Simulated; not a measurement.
# B2As: one candidate structure, part 3 of 4

Where does B2As go from the start given, Fe2P type (P-62m, No. 189)?

DFT PBE, scalar-relativistic, plane waves, PAW.

## 4. Relaxing cell and atoms

Input file input.yaml:

```yaml
crystal:
  lattice:
    - [7.0855929136, 0.0, 0.0]
    - [-3.5427964568, 6.1363034641, 0.0]
    - [0.0, 0.0, 3.0243277262]
  atoms:
    - { symbol: B, position: [0.3826089166, 0.0, 0.0] }
    - { symbol: B, position: [0.6173910834, 0.6173910834, 0.0] }
    - { symbol: B, position: [0.0, 0.3826089166, 0.0] }
    - { symbol: B, position: [0.293925658, 0.0, 0.5] }
    - { symbol: B, position: [0.706074342, 0.706074342, 0.5] }
    - { symbol: B, position: [0.0, 0.293925658, 0.5] }
    - { symbol: As, position: [0.3333333333, 0.6666666667, 0.0] }
    - { symbol: As, position: [0.6666666667, 0.3333333333, 0.0] }
    - { symbol: As, position: [0.0, 0.0, 0.5] }
basis:
  ecutwfc: 420
kpoints:
  mp_grid: { grid: [6, 6, 12] }
hamiltonian:
  xc: pbe
scf:
  occupations: { method: gaussian, width: 0.1 }
output:
  forces: true
  stress: true
  eigenvalues: true
relax:
  adjacent_minimum: "off"
  f_tol: 0.01
  max_steps: 80
  cell: { stress_tol: 0.05 }
```

Launch:

```
$ dft run input.yaml --threads 1 --pin off --max-ram 2560MiB --backend cpu --events-out ev --progress --plain --runs-dir out
```

Output:

```text
Warning: RAYON_NUM_THREADS=1 ignored (pool sized by the plan → 1); use --threads N
[... 9 set-up lines as earlier in the session ...]
Crystal: 9 atoms, lattice volume = 131.496 Å³
Basis set: ecut = 420 eV, 2561 PW (Γ), exchange–correlation on 96×96×48 points (8 copies of the dense FFT grid, shifted against one another)
Bands: 41, of which v1, the nominal top of the filled ones, is band 32 counted from 1 (31 counted from 0)
[... 1 set-up line as earlier in the session ...]
Space group: P-62m (ITA 189), of the structure as read, at distance tolerance 5.1e-5 Å
k-points: 49 of 432 (time reversal used)
[... 8 set-up lines as earlier in the session ...]
SCF iter   1: F=—  HF=-15498.877396 eV  |F-HF|=—  |Δ(HF+E_count)|=         —  Δρ=5.82e-3  dr2=7.20e-2  ethr=1.77e-3  ⟨swp⟩=6.1  Hψ=8104  notcnv=0  defer=13
preconditioner: auto → LDOS  [insulator: Δε(μ)=0.108 eV  Ē_g=9.069 eV  σ=0.100 eV  W_gap=0.55  n_scr=32 (ndim 8)  ℏωp=18.6 eV  f_vac=0.036  D(μ)=1.30/eV (n_scr^D=6)  ε∞_Penn≈5.2  β→1.0]
SCF iter   2: F=—  HF=-15498.870023 eV  |F-HF|=—  |Δ(HF+E_count)|=   7.37e-3  Δρ=2.54e-3  dr2=2.24e-2  ethr=1.14e-4  ⟨swp⟩=2.0  Hψ=3503  notcnv=0  defer=137
SCF iter   3: F=—  HF=-15498.864598 eV  |F-HF|=—  |Δ(HF+E_count)|=   5.42e-3  Δρ=4.90e-4  dr2=1.04e-3  ethr=3.56e-5  ⟨swp⟩=2.3  Hψ=2947  notcnv=0  defer=137
SCF iter   4: F=—  HF=-15498.864366 eV  |F-HF|=—  |Δ(HF+E_count)|=   2.32e-4  Δρ=1.06e-4  dr2=1.72e-5  ethr=1.64e-6  ⟨swp⟩=2.3  Hψ=3378  notcnv=0  defer=137
SCF iter   5: F=—  HF=-15498.864360 eV  |F-HF|=—  |Δ(HF+E_count)|=   5.78e-6  Δρ=2.86e-5  dr2=1.16e-6  ethr=2.74e-8  ⟨swp⟩=2.0  Hψ=3396  notcnv=0  defer=133
SCF iter   6: F=-15498.864360 eV  HF=-15498.864360 eV  |F-HF|=9.64e-9  |Δ(HF+E_count)|=   3.51e-7  Δρ=9.36e-6  dr2=8.57e-8  ethr=1.59e-10  ⟨swp⟩=10.4  Hψ=9399  notcnv=0
SCF 1 converged in 6 iterations: F = -15498.864360 eV  dr2 = 8.57e-8
relax step   1: F+E_penalty+E_count = -15498.86436024 eV  Δ(F+E_penalty+E_count) = +0.000e0 eV  max|allowed force component| = 2.024e-2 eV/Å  Δτ_max = 0.0000 Å  P = -0.105 GPa  Ω = 131.496 Å³  (6 SCF iters, dr2 threshold 1.00e-7 eV, accepted)
Crystal: 9 atoms, lattice volume = 131.020 Å³
[... 2 set-up lines as earlier in the session ...]
iter 1 solved again at ethr=2.90e-6 eV; its pass at ethr=3.10e-3 eV (dr2=1.83e-3 eV) is discarded
SCF iter   1: F=—  HF=-15498.878834 eV  |F-HF|=—  |Δ(HF+E_count)|=         —  Δρ=1.38e-3  dr2=1.83e-3  ethr=2.90e-6  ⟨swp⟩=2.0  Hψ=9478  notcnv=0
preconditioner: auto → LDOS  [metal: Δε(μ)=0.043 eV  Ē_g=9.086 eV  σ=0.100 eV  W_gap=0.23  n_scr=32 (ndim 8)  ℏωp=18.6 eV  f_vac=0.042  D(μ)=1.52/eV (n_scr^D=6)  β→1.0]
SCF iter   2: F=—  HF=-15498.878463 eV  |F-HF|=—  |Δ(HF+E_count)|=   3.71e-4  Δρ=3.52e-4  dr2=2.63e-4  ethr=2.90e-6  ⟨swp⟩=2.0  Hψ=2813  notcnv=0
SCF iter   3: F=—  HF=-15498.878385 eV  |F-HF|=—  |Δ(HF+E_count)|=   7.79e-5  Δρ=6.25e-5  dr2=1.23e-5  ethr=4.18e-7  ⟨swp⟩=2.0  Hψ=2622  notcnv=0
SCF iter   4: F=—  HF=-15498.878382 eV  |F-HF|=—  |Δ(HF+E_count)|=   2.26e-6  Δρ=1.89e-5  dr2=1.26e-6  ethr=1.95e-8  ⟨swp⟩=2.6  Hψ=3472  notcnv=0
SCF iter   5: F=-15498.878382 eV  HF=-15498.878382 eV  |F-HF|=6.42e-8  |Δ(HF+E_count)|=   9.39e-8  Δρ=6.91e-6  dr2=1.25e-7  ethr=1.43e-9  ⟨swp⟩=5.4  Hψ=7366  notcnv=0
SCF 2 converged in 5 iterations: F = -15498.878382 eV  dr2 = 1.25e-7
relax step   2: F+E_penalty+E_count = -15498.87838221 eV  Δ(F+E_penalty+E_count) = -1.402e-2 eV  max|allowed force component| = 7.399e-2 eV/Å  Δτ_max = 0.0076 Å  P = -0.088 GPa  Ω = 131.020 Å³  energy of the carried Pulay correction = +3.501e-4 eV  (5 SCF iters, dr2 threshold 9.00e-7 eV, accepted)
Crystal: 9 atoms, lattice volume = 130.823 Å³
iter 1 solved again at ethr=4.69e-7 eV; its pass at ethr=3.10e-3 eV (dr2=2.95e-4 eV) is discarded
SCF iter   1: F=—  HF=-15498.879482 eV  |F-HF|=—  |Δ(HF+E_count)|=         —  Δρ=4.10e-4  dr2=2.86e-4  ethr=4.69e-7  ⟨swp⟩=2.0  Hψ=7451  notcnv=0
preconditioner: auto → LDOS  [metal: Δε(μ)=0.053 eV  Ē_g=9.095 eV  σ=0.100 eV  W_gap=0.28  n_scr=32 (ndim 8)  ℏωp=18.6 eV  f_vac=0.042  D(μ)=1.49/eV (n_scr^D=6)  β→1.0]
SCF iter   2: F=—  HF=-15498.879422 eV  |F-HF|=—  |Δ(HF+E_count)|=   5.97e-5  Δρ=2.25e-4  dr2=1.06e-4  ethr=4.54e-7  ⟨swp⟩=2.0  Hψ=2756  notcnv=0
SCF iter   3: F=—  HF=-15498.879386 eV  |F-HF|=—  |Δ(HF+E_count)|=   3.61e-5  Δρ=2.29e-5  dr2=9.15e-7  ethr=1.68e-7  ⟨swp⟩=2.0  Hψ=2692  notcnv=0
SCF iter   4: F=-15498.879386 eV  HF=-15498.879386 eV  |F-HF|=6.25e-8  |Δ(HF+E_count)|=   1.24e-7  Δρ=4.72e-6  dr2=2.69e-8  ethr=5.43e-10  ⟨swp⟩=6.0  Hψ=8347  notcnv=0
SCF 3 converged in 4 iterations: F = -15498.879386 eV  dr2 = 2.69e-8
relax step   3: F+E_penalty+E_count = -15498.87938573 eV  Δ(F+E_penalty+E_count) = -1.004e-3 eV  max|allowed force component| = 5.038e-2 eV/Å  Δτ_max = 0.0041 Å  P = -0.030 GPa  Ω = 130.823 Å³  energy of the carried Pulay correction = +4.949e-4 eV  (4 SCF iters, dr2 threshold 3.42e-7 eV, accepted)
Crystal: 9 atoms, lattice volume = 130.622 Å³
iter 1 solved again at ethr=6.52e-7 eV; its pass at ethr=3.10e-3 eV (dr2=4.11e-4 eV) is discarded
SCF iter   1: F=—  HF=-15498.880298 eV  |F-HF|=—  |Δ(HF+E_count)|=         —  Δρ=6.28e-4  dr2=4.47e-4  ethr=6.52e-7  ⟨swp⟩=2.0  Hψ=7933  notcnv=0
preconditioner: auto → LDOS  [metal: Δε(μ)=0.061 eV  Ē_g=9.101 eV  σ=0.100 eV  W_gap=0.32  n_scr=32 (ndim 8)  ℏωp=18.7 eV  f_vac=0.041  D(μ)=1.46/eV (n_scr^D=6)  β→1.0]
SCF iter   2: F=—  HF=-15498.880216 eV  |F-HF|=—  |Δ(HF+E_count)|=   8.21e-5  Δρ=2.14e-4  dr2=8.44e-5  ethr=6.52e-7  ⟨swp⟩=2.0  Hψ=2809  notcnv=0
SCF iter   3: F=—  HF=-15498.880176 eV  |F-HF|=—  |Δ(HF+E_count)|=   3.96e-5  Δρ=3.54e-5  dr2=2.15e-6  ethr=1.34e-7  ⟨swp⟩=2.0  Hψ=2851  notcnv=0
SCF iter   4: F=-15498.880175 eV  HF=-15498.880175 eV  |F-HF|=9.32e-8  |Δ(HF+E_count)|=   8.12e-7  Δρ=6.06e-6  dr2=4.35e-8  ethr=2.52e-10  ⟨swp⟩=6.9  Hψ=8813  notcnv=0
SCF 4 converged in 4 iterations: F = -15498.880175 eV  dr2 = 4.35e-8
relax step   4: F+E_penalty+E_count = -15498.88017523 eV  Δ(F+E_penalty+E_count) = -7.895e-4 eV  max|allowed force component| = 2.088e-2 eV/Å  Δτ_max = 0.0063 Å  P = -0.097 GPa  Ω = 130.622 Å³  energy of the carried Pulay correction = +6.438e-4 eV  (4 SCF iters, dr2 threshold 1.59e-7 eV, accepted)
Crystal: 9 atoms, lattice volume = 130.447 Å³
iter 1 solved again at ethr=3.67e-7 eV; its pass at ethr=3.10e-3 eV (dr2=2.31e-4 eV) is discarded
SCF iter   1: F=—  HF=-15498.880458 eV  |F-HF|=—  |Δ(HF+E_count)|=         —  Δρ=3.34e-4  dr2=2.27e-4  ethr=3.67e-7  ⟨swp⟩=1.3  Hψ=7129  notcnv=0
preconditioner: auto → LDOS  [metal: Δε(μ)=0.061 eV  Ē_g=9.109 eV  σ=0.100 eV  W_gap=0.32  n_scr=32 (ndim 8)  ℏωp=18.7 eV  f_vac=0.042  D(μ)=1.45/eV (n_scr^D=6)  β→1.0]
SCF iter   2: F=—  HF=-15498.880412 eV  |F-HF|=—  |Δ(HF+E_count)|=   4.59e-5  Δρ=1.76e-4  dr2=6.58e-5  ethr=3.60e-7  ⟨swp⟩=2.0  Hψ=2723  notcnv=0
SCF iter   3: F=—  HF=-15498.880374 eV  |F-HF|=—  |Δ(HF+E_count)|=   3.79e-5  Δρ=1.92e-5  dr2=9.99e-7  ethr=1.04e-7  ⟨swp⟩=2.0  Hψ=2688  notcnv=0
SCF iter   4: F=-15498.880374 eV  HF=-15498.880374 eV  |F-HF|=3.00e-8  |Δ(HF+E_count)|=   2.20e-7  Δρ=4.33e-6  dr2=2.72e-8  ethr=1.14e-10  ⟨swp⟩=6.4  Hψ=8545  notcnv=0
SCF 5 converged in 4 iterations: F = -15498.880374 eV  dr2 = 2.72e-8
relax step   5: F+E_penalty+E_count = -15498.88037416 eV  Δ(F+E_penalty+E_count) = -1.989e-4 eV  max|allowed force component| = 2.973e-3 eV/Å  Δτ_max = 0.0019 Å  P = +0.041 GPa  Ω = 130.447 Å³  energy of the carried Pulay correction = +7.733e-4 eV  (4 SCF iters, dr2 threshold 7.19e-8 eV, accepted)
Initial wavefunctions: pseudopotential atomic-orbital guess (no wavefunctions were taken with the density)
iter 1 solved again at ethr=1.79e-8 eV; its pass at ethr=3.10e-3 eV (dr2=1.13e-5 eV) is discarded
SCF iter   1: F=—  HF=-15498.879964 eV  |F-HF|=—  |Δ(HF+E_count)|=         —  Δρ=2.70e-5  dr2=1.07e-7  ethr=1.79e-8  ⟨swp⟩=3.3  Hψ=12968  notcnv=0
preconditioner: auto → LDOS  [metal: Δε(μ)=0.059 eV  Ē_g=9.108 eV  σ=0.100 eV  W_gap=0.31  n_scr=32 (ndim 8)  ℏωp=18.7 eV  f_vac=0.042  D(μ)=1.46/eV (n_scr^D=6)  β→1.0]
SCF iter   2: F=—  HF=-15498.879951 eV  |F-HF|=—  |Δ(HF+E_count)|=   1.26e-5  Δρ=3.37e-6  dr2=2.25e-8  ethr=1.69e-10  ⟨swp⟩=2.0  Hψ=3551  notcnv=0
SCF iter   3: F=—  HF=-15498.879951 eV  |F-HF|=—  |Δ(HF+E_count)|=   4.50e-8  Δρ=2.06e-6  dr2=4.02e-9  ethr=3.56e-11  ⟨swp⟩=2.0  Hψ=3550  notcnv=0
SCF iter   4: F=—  HF=-15498.879951 eV  |F-HF|=—  |Δ(HF+E_count)|=   3.62e-9  Δρ=3.96e-7  dr2=1.09e-10  ethr=6.39e-12  ⟨swp⟩=2.0  Hψ=3537  notcnv=0
SCF iter   5: F=-15498.879951 eV  HF=-15498.879951 eV  |F-HF|=9.09e-12  |Δ(HF+E_count)|=  1.29e-10  Δρ=9.08e-8  dr2=2.57e-11  ethr=1.00e-12  ⟨swp⟩=5.2  Hψ=7200  notcnv=0
SCF 6 converged in 5 iterations: F = -15498.879951 eV  dr2 = 2.57e-11
relax step   6: F+E_penalty+E_count = -15498.87995096 eV  Δ(F+E_penalty+E_count) = +4.232e-4 eV  max|allowed force component| = 2.942e-3 eV/Å  Δτ_max = 0.0000 Å  P = +0.040 GPa  Ω = 130.447 Å³  stress off target by 7.82e-2 GPa  SCF on the basis re-selected at this cell (its energy is not comparable with the rows above)  (5 SCF iters)
basis re-selected at this cell: Δ(F+E_penalty+E_count) = +4.232e-4 eV, ΔP = -0.001 GPa vs the last step (what re-selecting the basis moved, of the pressure what is left beyond the Pulay correction that the steps carried, after the strain that the cell walked since its last selection, with what the two solves' SCF thresholds leave and, on support functions, any second-order correction that the steps lacked; it is no measure of the basis error at this ecutwfc). This SCF's stress stands 7.82e-2 GPa from its target on what of the cell is left free (relax.cell.stress_tol is 5.00e-2 GPa) and its largest allowed force component is 2.94e-3 eV/Å (relax.f_tol is 1.00e-2 eV/Å): not within both, so this SCF does not close the relaxation
Crystal: 9 atoms, lattice volume = 130.498 Å³
iter 1 solved again at ethr=2.50e-8 eV; its pass at ethr=3.10e-3 eV (dr2=1.57e-5 eV) is discarded
SCF iter   1: F=—  HF=-15498.879937 eV  |F-HF|=—  |Δ(HF+E_count)|=         —  Δρ=8.27e-5  dr2=1.55e-5  ethr=2.50e-8  ⟨swp⟩=1.2  Hψ=7105  notcnv=0
preconditioner: auto → LDOS  [metal: Δε(μ)=0.057 eV  Ē_g=9.106 eV  σ=0.100 eV  W_gap=0.30  n_scr=32 (ndim 8)  ℏωp=18.7 eV  f_vac=0.042  D(μ)=1.47/eV (n_scr^D=6)  β→1.0]
SCF iter   2: F=—  HF=-15498.879919 eV  |F-HF|=—  |Δ(HF+E_count)|=   1.84e-5  Δρ=4.30e-5  dr2=3.96e-6  ethr=2.46e-8  ⟨swp⟩=2.0  Hψ=2716  notcnv=0
SCF iter   3: F=—  HF=-15498.879919 eV  |F-HF|=—  |Δ(HF+E_count)|=   5.80e-7  Δρ=4.66e-6  dr2=5.27e-8  ethr=6.28e-9  ⟨swp⟩=2.0  Hψ=2692  notcnv=0
SCF iter   4: F=-15498.879919 eV  HF=-15498.879919 eV  |F-HF|=3.83e-9  |Δ(HF+E_count)|=   1.57e-8  Δρ=1.12e-6  dr2=2.65e-9  ethr=2.43e-11  ⟨swp⟩=5.1  Hψ=7808  notcnv=0
SCF 7 converged in 4 iterations: F = -15498.879919 eV  dr2 = 2.65e-9
relax step   7: F+E_penalty+E_count = -15498.87991911 eV  Δ(F+E_penalty+E_count) = +3.185e-5 eV  max|allowed force component| = 8.875e-5 eV/Å  Δτ_max = 0.0003 Å  P = +0.000 GPa  Ω = 130.498 Å³  energy of the carried Pulay correction = -4.049e-5 eV  (4 SCF iters, dr2 threshold 1.53e-8 eV, accepted)
iter 1 solved again at ethr=1.76e-8 eV; its pass at ethr=3.10e-3 eV (dr2=1.11e-5 eV) is discarded
SCF iter   1: F=—  HF=-15498.879991 eV  |F-HF|=—  |Δ(HF+E_count)|=         —  Δρ=1.91e-6  dr2=3.05e-9  ethr=1.76e-8  ⟨swp⟩=3.2  Hψ=12963  notcnv=0
preconditioner: auto → LDOS  [metal: Δε(μ)=0.058 eV  Ē_g=9.106 eV  σ=0.100 eV  W_gap=0.31  n_scr=32 (ndim 8)  ℏωp=18.7 eV  f_vac=0.042  D(μ)=1.46/eV (n_scr^D=6)  β→1.0]
SCF iter   2: F=—  HF=-15498.879978 eV  |F-HF|=—  |Δ(HF+E_count)|=   1.33e-5  Δρ=9.33e-7  dr2=1.95e-9  ethr=4.85e-12  ⟨swp⟩=3.0  Hψ=3953  notcnv=0
SCF iter   3: F=—  HF=-15498.879978 eV  |F-HF|=—  |Δ(HF+E_count)|=   2.64e-9  Δρ=2.88e-7  dr2=1.63e-10  ethr=3.10e-12  ⟨swp⟩=2.0  Hψ=3536  notcnv=0
SCF iter   4: F=-15498.879978 eV  HF=-15498.879978 eV  |F-HF|=9.09e-12  |Δ(HF+E_count)|=  3.09e-11  Δρ=6.39e-8  dr2=6.75e-12  ethr=1.00e-12  ⟨swp⟩=5.9  Hψ=6879  notcnv=0
SCF 8 converged in 4 iterations: F = -15498.879978 eV  dr2 = 6.75e-12
relax step   8: F+E_penalty+E_count = -15498.87997787 eV  Δ(F+E_penalty+E_count) = -5.876e-5 eV  max|allowed force component| = 9.268e-5 eV/Å  Δτ_max = 0.0000 Å  P = +0.001 GPa  Ω = 130.498 Å³  stress off target by 1.78e-3 GPa  SCF on the basis re-selected at this cell (its energy is not comparable with the rows above)  (4 SCF iters)
basis re-selected at this cell: Δ(F+E_penalty+E_count) = -5.876e-5 eV, ΔP = +0.000 GPa vs the last step (what re-selecting the basis moved, of the pressure what is left beyond the Pulay correction that the steps carried, after the strain that the cell walked since its last selection, with what the two solves' SCF thresholds leave and, on support functions, any second-order correction that the steps lacked; it is no measure of the basis error at this ecutwfc). This SCF's stress stands 1.78e-3 GPa from its target on what of the cell is left free (relax.cell.stress_tol is 5.00e-2 GPa) and its largest allowed force component is 9.27e-5 eV/Å (relax.f_tol is 1.00e-2 eV/Å): within both
SCF converged after 4 iterations
Free energy (F): -15498.879978 eV
Harris-Foulkes:  -15498.879978 eV  (|F-HF|=9.09e-12)
Internal energy: -15498.872661 eV  (E = F + TS)
E sigma→0 (E₀):  -15498.876320 eV
Entropy (-TS):   -0.007316 eV (-0.813 meV/atom)
Fermi energy:    7.412201 eV
--- Per-component energies (eV) ---
  E_band       = -794.699153
  E_kinetic    = 583.130760
  E_local      = -6144.129939  (includes V_loc(G=0)·N_el)
  E_nonlocal   = -1934.248538
  E_hartree    = 3239.565546
  E_xc         = -423.898178
  E_vxc        = -457.659555  (∫ρ·V_xc dr)
  E_paw        = -5977.715022  (= ΣΔE_a)
  E_vpaw       = 679.076912  (= ΣTr[D̂ρ^β])
  E_aug_tail   = 0.000006  (compensation charges beyond the density's cutoff)
  E_ewald      = -4841.577297
  E_smearing   = -0.007316  (= −TS)
  E_closure    = 0.000000  (closes the sum)
  Σ components = -15498.879978   (vs F -15498.879978, Δ=0.00e0)
--- Forces (eV/Å), atoms counted from 1 ---
  atom   1  B     -0.00008875    -0.00000000     0.00000000
  atom   2  B      0.00004437     0.00007686     0.00000000
  atom   3  B      0.00004437    -0.00007686    -0.00000000
  atom   4  B      0.00009268    -0.00000000     0.00000000
  atom   5  B     -0.00004634    -0.00008026     0.00000000
  atom   6  B     -0.00004634     0.00008026     0.00000000
  atom   7  As     0.00000000    -0.00000000    -0.00000000
  atom   8  As     0.00000000    -0.00000000     0.00000000
  atom   9  As     0.00000000    -0.00000000    -0.00000000
  max |Σ_I F_I| component: 2.53e-16 eV/Å
--- Stress (GPa, compression-positive) ---
        0.000346      -0.000000      -0.000000
        0.000000       0.000346       0.000000
        0.000000       0.000000       0.001778
  P = ⅓ Tr σ = 0.0008 GPa (0.008 kbar)
--- Band table (eV; the first three rows and the last of 49) ---
  k-point 0: bands = ["-28.5075", "-28.5071", "-28.4666", "-28.4666", "-28.4664", "-28.4664", "-28.4318", "-28.4318", "-28.4310", "-28.4310", "-28.2716", "-28.2226", "-28.2226", "-28.1864", "-28.1864", "-6.3282", "-4.6820", "-4.5176", "-2.7305", "-2.7305", "1.0626", "1.0626", "2.1080", "3.3640", "3.3640", "5.0076", "5.6047", "5.6047", "7.6358", "7.6358", "8.5371", "8.7754", "8.7872", "8.7872", "10.6270", "10.7611", "11.7323", "11.7323", "12.2095", "12.7606", "12.8826"]
  k-point 1: bands = ["-28.5056", "-28.5052", "-28.4671", "-28.4671", "-28.4669", "-28.4669", "-28.4318", "-28.4318", "-28.4309", "-28.4309", "-28.2697", "-28.2231", "-28.2231", "-28.1863", "-28.1863", "-6.2405", "-4.6058", "-4.4334", "-2.6499", "-2.6499", "1.1490", "1.1490", "2.1398", "3.4308", "3.4308", "4.6005", "5.2871", "5.2871", "7.6197", "7.6197", "8.5566", "8.8392", "8.8392", "8.8475", "9.7093", "9.8401", "11.3695", "11.7646", "11.7646", "12.9847", "13.9294"]
  k-point 2: bands = ["-28.5005", "-28.5001", "-28.4686", "-28.4686", "-28.4684", "-28.4684", "-28.4316", "-28.4316", "-28.4308", "-28.4308", "-28.2647", "-28.2246", "-28.2246", "-28.1862", "-28.1862", "-5.9812", "-4.3875", "-4.1880", "-2.4093", "-2.4093", "1.3987", "1.3987", "2.1969", "3.5849", "3.5849", "3.6472", "4.5503", "4.5503", "7.5189", "7.5189", "7.7635", "8.0734", "8.9636", "8.9636", "9.0570", "9.1669", "10.3304", "11.7905", "11.7905", "13.2153", "14.5040"]
  k-point 48: bands = ["-28.4795", "-28.4795", "-28.4747", "-28.4746", "-28.4746", "-28.4744", "-28.4310", "-28.4306", "-28.4306", "-28.4302", "-28.2441", "-28.2306", "-28.2306", "-28.1856", "-28.1856", "-3.6924", "-3.4578", "-3.4578", "-0.4982", "-0.2934", "-0.2934", "1.1752", "1.1752", "1.5702", "3.3691", "3.3691", "3.5656", "4.6199", "5.4267", "5.4267", "5.5883", "5.5883", "7.1672", "8.7623", "9.3124", "9.3124", "10.1726", "10.1726", "11.1566", "13.1495", "14.6277"]
--- Relaxed structure (6 steps of the walk, 6 accepted, 2 SCFs on fresh bases) ---
  F+E_penalty+E_count = -15498.87997787 eV   max|allowed force component| = 9.268e-5 eV/Å   (the final SCF, on the basis selected at the relaxed cell)
  cell:  # Å, volume = 130.4979 Å³
    - [7.031600819202565, 9.990544396358499e-19, -1.1840517837581728e-20]
    - [-3.5158004096012827, 6.089544938700892, 5.920258918790431e-21]
    - [-5.053861663417562e-21, -2.1320744690384358e-34, 3.0476461775615835]
  atoms:
    - { symbol: B, position: [0.38325850496426667, 1.521467350635029e-20, -2.8160772415290253e-20] }
    - { symbol: B, position: [0.6167414950357334, 0.6167414950357334, 1.4080386207645072e-20] }
    - { symbol: B, position: [5.551115123125783e-17, 0.3832585049642668, 1.4080386207645006e-20] }
    - { symbol: B, position: [0.29471656513371686, 1.5214673506350315e-20, 0.5] }
    - { symbol: B, position: [0.7052834348662831, 0.705283434866283, 0.5] }
    - { symbol: B, position: [2.77559349834168e-17, 0.2947165651337169, 0.5] }
    - { symbol: As, position: [0.33333333333333337, 0.6666666666666669, 7.562433541469331e-35] }
    - { symbol: As, position: [0.6666666666666669, 0.3333333333333333, 8.877333337409915e-35] }
    - { symbol: As, position: [8.457420222000104e-21, 1.5214673506350108e-20, 0.5] }
```

Wall time 91 s (1 thread of Intel Xeon 6975P-C (Granite Rapids), shared host); peak memory 0.54 GiB.

Relaxation path:

```csv
step,E - E(step 1) (eV/cell),largest force component (eV/Å),pressure (GPa),volume (Å³)
1,0.0000,0.0202,-0.10,131.50
2,-0.0140,0.0740,-0.09,131.02
3,-0.0150,0.0504,-0.03,130.82
4,-0.0158,0.0209,-0.10,130.62
5,-0.0160,0.0030,0.04,130.45
6,-0.0156,0.0029,0.04,130.45
7,-0.0156,0.0001,0.00,130.50
8,-0.0156,0.0001,0.00,130.50
```

Step 1 is the start. Steps 6, 8 each repeat the geometry before them on a plane-wave basis chosen anew, so the energy can jump there without any move.

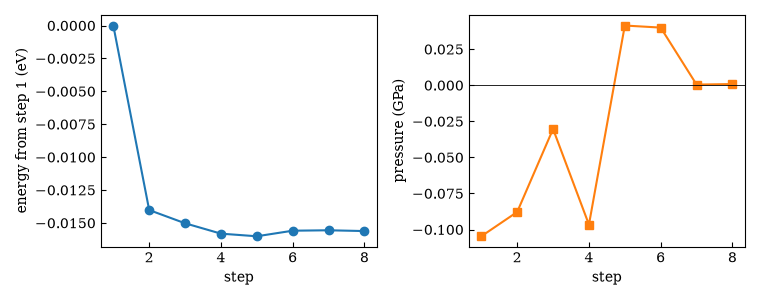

Energy and pressure along the relaxation.

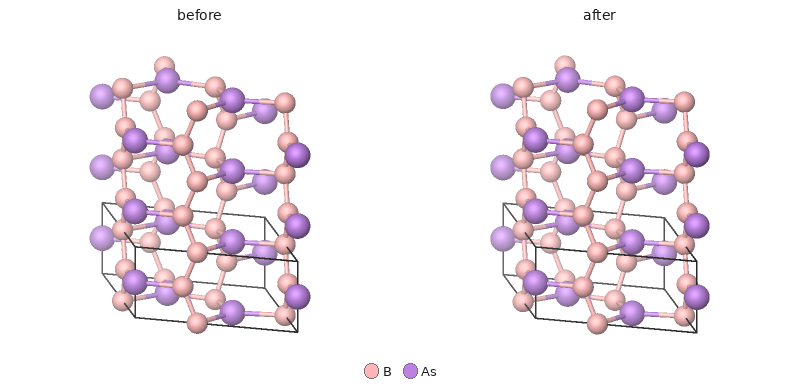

Before and after, at one scale. The change is too small to see at this scale.

|  | before | after | change |
| --- | --- | --- | --- |
| a (Å) | 7.086 | 7.032 | -0.8 % |
| b (Å) | 7.086 | 7.032 | -0.8 % |
| c (Å) | 3.024 | 3.048 | +0.8 % |
| volume (Å³/atom) | 14.61 | 14.50 | -0.8 % |
| shortest distance (Å) | 1.638 | 1.646 | +0.5 % |
| space group (0.01 Å) | P-62m | P-62m | same |

The run keeps the 12 symmetry operations of the start, so it could not have lowered the symmetry.

[end of part 3 of 4]
